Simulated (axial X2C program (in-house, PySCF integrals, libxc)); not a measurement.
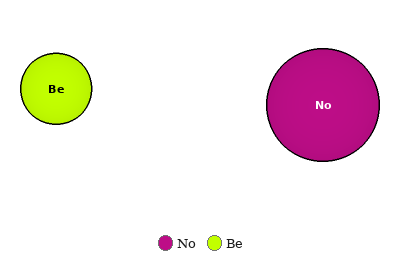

**Figure 1.** The molecule at the reference distance of 3.485 Å.

# Relativistic diatomic calculation for NoBe

NoBe. The reference is closed-shell NoBe; the roots are vertical excitation energies. The distance is the PBE0 minimum at charge 0. Computed at this level: EOM-EE-CCSD, two-component X2C with atomic mean-field Coulomb and Gaunt terms, No dyall-cv3z, Be dyall-acv3z (cores contracted) (axial X2C program (in-house, PySCF integrals, libxc)).

### The input
```
{"zs": [102, 4], "q": 0, "bas": ["dyall-cv3z", "dyall-acv3z"], "r0": 2.78, "eom": "ee", "thr": -1.0, "nmax": 88}
```

The line is the task of a batch: nuclear charges, charge, bases, a first guess of the distance and further settings. This report covers the levels named above. The log is that of the reference distance 3.485 Å.

Launched within a batch (the task file carries these settings):
```bash
python <driver script> task.json out
```

### The program's output
```
two-component X2C + atomic mean field  HF
basis functions 288  fitting functions 1261  grid points 5086
iter        total energy     max residual
   1     -36694.417213391     2.39e+00
   2     -36694.464960591     1.64e-02
   3     -36694.465074412     2.39e-01
   4     -36694.467710881     1.72e-02
   5     -36694.467749846     4.79e-04
   6     -36694.467760382     3.32e-03
   7     -36694.467761491     7.28e-04
   8     -36694.467761929     1.01e-04
   9     -36694.467761956     2.61e-05
  10     -36694.467761960     1.63e-05
  11     -36694.467761961     1.94e-06
converged
one-electron -49730.59820940  Coulomb 13605.23376409  exact exchange -586.74915250  xc functional 0.00000000  nuclear repulsion 61.95245396  atomic mean-field constant -44.30661811
correlated 18  virtual 360  natural virtual 84  E(MP2) -0.744005731  MP2 remainder -0.189490846
iter   CCSD correlation   residual
   1     -0.498147573   2.05e-01
   2     -0.523969816   8.88e-02
   3     -0.522496505   3.76e-02
   4     -0.522124063   1.03e-02
   5     -0.522360317   4.90e-03
   6     -0.522442750   1.89e-03
   7     -0.522439710   1.06e-03
   8     -0.522419692   5.31e-04
   9     -0.522430564   2.61e-04
  10     -0.522423373   1.42e-04
  11     -0.522425671   6.81e-05
  12     -0.522425636   3.58e-05
  13     -0.522425508   1.95e-05
  14     -0.522425814   1.10e-05
  15     -0.522425846   6.73e-06
  16     -0.522425758   3.95e-06
  17     -0.522425764   2.32e-06
(T) -0.010566771738070458  T1 0.0107  D1 0.0218  max T2 0.061
EOM-EE-CCSD roots
2*Omega      energy/Eh   energy/eV  one-particle weight
    0       0.05946969      1.6183      0.956
    0       0.06457996      1.7573      0.952
    0       0.07427844      2.0212      0.948
    0       0.09370536      2.5499      0.958
    0       0.09563242      2.6023      0.970
    2       0.06347635      1.7273      0.951
    2       0.07396612      2.0127      0.948
    2       0.08824306      2.4012      0.901
    2       0.09982582      2.7164      0.964
    4       0.07326435      1.9936      0.949
    4       0.10466283      2.8480      0.968
    4       0.12436977      3.3843      0.885
    6       0.14185591      3.8601      0.970
```

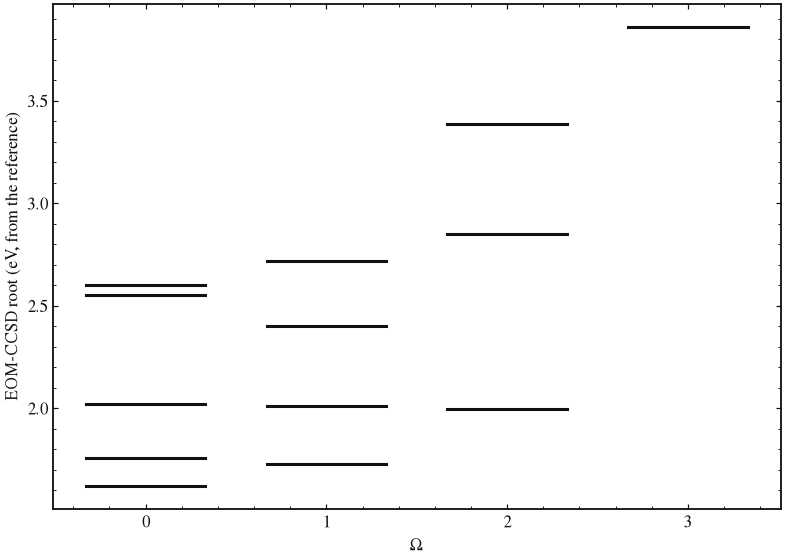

**Figure 2.** EOM-CCSD roots by Ω at 3.48 Å. The lowest has Ω = 0 and lies at 1.618 eV, with one-particle weight 0.96.

### Key numbers

```tsv
quantity	value
outcome	converged
HF energy of the reference NoBe	−36694.46776 hartree
MP2 energy of the reference NoBe	−36695.21177 hartree
CCSD energy of the reference NoBe (with the MP2 share of the virtual spinors left out of the coupled-cluster step)	−36695.17968 hartree
CCSD(T) energy of the reference NoBe	−36695.19025 hartree
T1 diagnostic (spinor form; for a closed shell √2 times the usual value)	0.011
hardware	1 thread of Arm Neoverse V1, 24 GiB of memory available, shared host
wall time	81 s
peak memory	1.1 GiB
```
